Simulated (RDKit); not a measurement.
**Geometry relaxation, with input and output: SiPNH6S**

SiPNH6S, SMILES NPS[SiH3], computed with UFF (RDKit 2026.09.1).

The geometry comes from this level: GFN2-xTB.

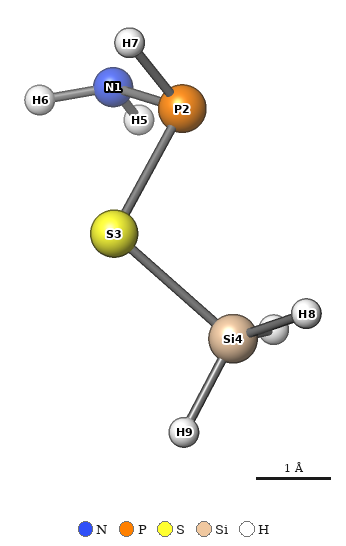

The structure as given in the input (ball-and-stick view, seen at an oblique angle; atoms are numbered from 1 in the order of the input).

**Summary**

- outcome: converged
- total energy: 0.000270 hartree
- hardware: 1 thread of Intel Xeon (Granite Rapids), 192 GiB of memory available, shared host
- peak memory: 0.073 GiB

**Input (ff.py)**
```python
import json
import numpy as np
from rdkit import Chem
from rdkit.Chem import AllChem

mol = Chem.MolFromMolFile("mol.sdf", removeHs=False)
symbols = [a.GetSymbol() for a in mol.GetAtoms()]
start = mol.GetConformer().GetPositions().copy()

ff = AllChem.UFFGetMoleculeForceField(mol)
e0 = ff.CalcEnergy()
print(f"start   E = {e0:.5f} kcal/mol")
path, flag, n = [], 1, 0
while flag and n < 2000:
    flag = ff.Minimize(maxIts=50, forceTol=0.0001)
    n += 50
    path.append((n, ff.CalcEnergy(), mol.GetConformer().GetPositions().tolist()))
    print(f"{n:5d}   E = {path[-1][1]:.5f} kcal/mol")
print("converged" if flag == 0 else "iteration limit reached")
final = mol.GetConformer().GetPositions()
for a, p in zip(symbols, final):
    print(f"{a:<2} {p[0]:11.5f} {p[1]:11.5f} {p[2]:11.5f}")
print(f"energy gained {e0 - path[-1][1]:.4f} kcal/mol")
json.dump(dict(symbols=symbols, start=start.tolist(), start_energy=e0, energy=path[-1][1], final=final.tolist(), path=path, success=flag == 0), open("results.json", "w"))
```

**File mol.sdf**
```

     RDKit          3D

 10  9  0  0  0  0  0  0  0  0999 V2000
   -0.1441    2.0428   -1.0112 N   0  0  0  0  0  0  0  0  0  0  0  0
    0.4497    0.4771   -1.2259 P   0  0  0  0  0  0  0  0  0  0  0  0
    1.0146   -0.1381    0.7357 S   0  0  0  0  0  0  0  0  0  0  0  0
   -0.3723   -1.7664    1.0103 Si  0  0  0  0  0  4  0  0  0  0  0  0
   -1.1465    2.0911   -0.8793 H   0  0  0  0  0  0  0  0  0  0  0  0
    0.3301    2.6002   -0.3084 H   0  0  0  0  0  0  0  0  0  0  0  0
    1.7511    0.8935   -1.5290 H   0  0  0  0  0  0  0  0  0  0  0  0
    0.1220   -2.8894    0.2251 H   0  0  0  0  0  0  0  0  0  0  0  0
   -0.3247   -1.9888    2.4448 H   0  0  0  0  0  0  0  0  0  0  0  0
   -1.6799   -1.3219    0.5379 H   0  0  0  0  0  0  0  0  0  0  0  0
  2  1  1  0
  3  2  1  0
  4  3  1  0
  5  1  1  0
  6  1  1  0
  7  2  1  0
  8  4  1  0
  9  4  1  0
 10  4  1  0
M  END
$$$$
```

Run as:
```bash
python ff.py
```

**Output**
```
start   E = 17.28040 kcal/mol
   50   E = 0.16939 kcal/mol
converged
N     -0.19791     1.73778    -1.03853
P      0.83305     0.28173    -1.27560
S      1.15352    -0.07008     0.83377
Si    -0.48150    -1.45829     0.94586
H     -1.08398     1.42234    -0.58475
H      0.28674     2.37408    -0.36622
H      2.05645     1.04863    -1.44040
H     -0.25031    -2.56878     0.00985
H     -0.57668    -1.98828     2.31405
H     -1.73938    -0.77904     0.60198
energy gained 17.1110 kcal/mol
```

Run time: the RDKit run behind this (10 atoms in its input) took 0.12 s of wall time on one thread of Intel Xeon 6975P-C (Granite Rapids). The machine was shared with other jobs, which can slow a run.
